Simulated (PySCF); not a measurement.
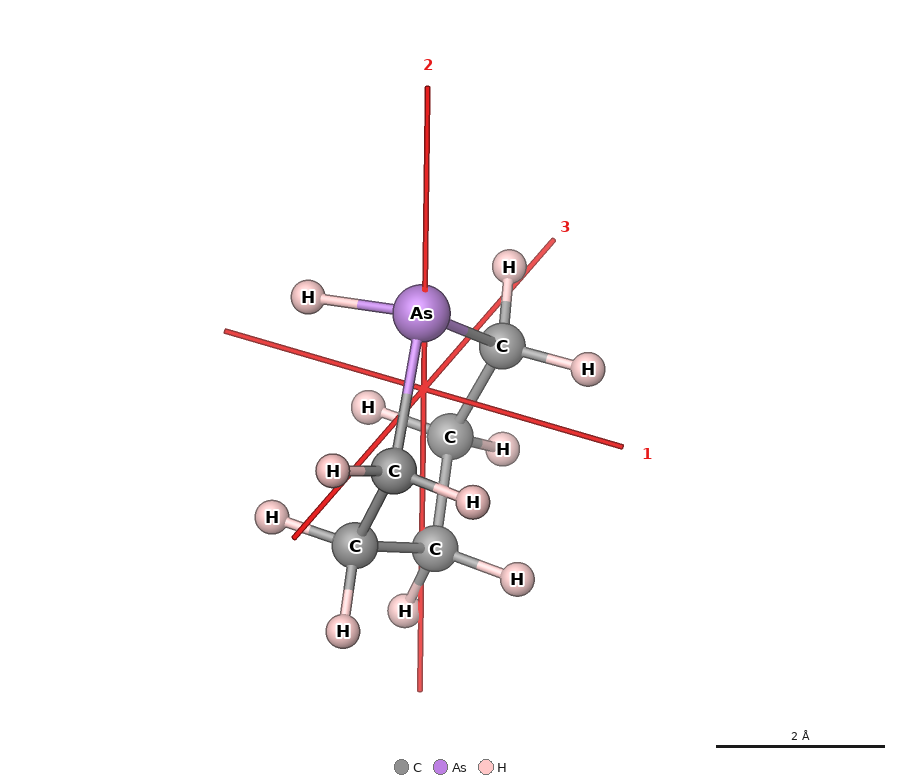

The three principal axes of inertia are drawn and numbered. Distant atoms are faded towards the background colour. The computed structure is the end point of a PBE0-D3(BJ)/def2-SVP optimisation. No frequency run is at hand to confirm it as a minimum. Masses are those of the most abundant isotopes; constants are for the rigid equilibrium geometry.

Which line is the a axis (least moment of inertia), which b and which c?

a is line 2, b is line 3, c is line 1; the moments are 137, 260, 364 u Å².

Classify the rotor and give the rotational constants (cm⁻¹).

An asymmetric top (Cs): A = 0.123, B = 0.0649, C = 0.0464 cm⁻¹. Ray's parameter κ is −0.52, nearer the prolate limit.

The PBE0-D3(BJ)/def2-SVP geometry optimisation behind this (17 atoms in its input) took 2.3 min of wall time on one thread of Intel Xeon Platinum 8175M, with a peak memory of 0.67 GiB. The host was shared, so the time is rough.
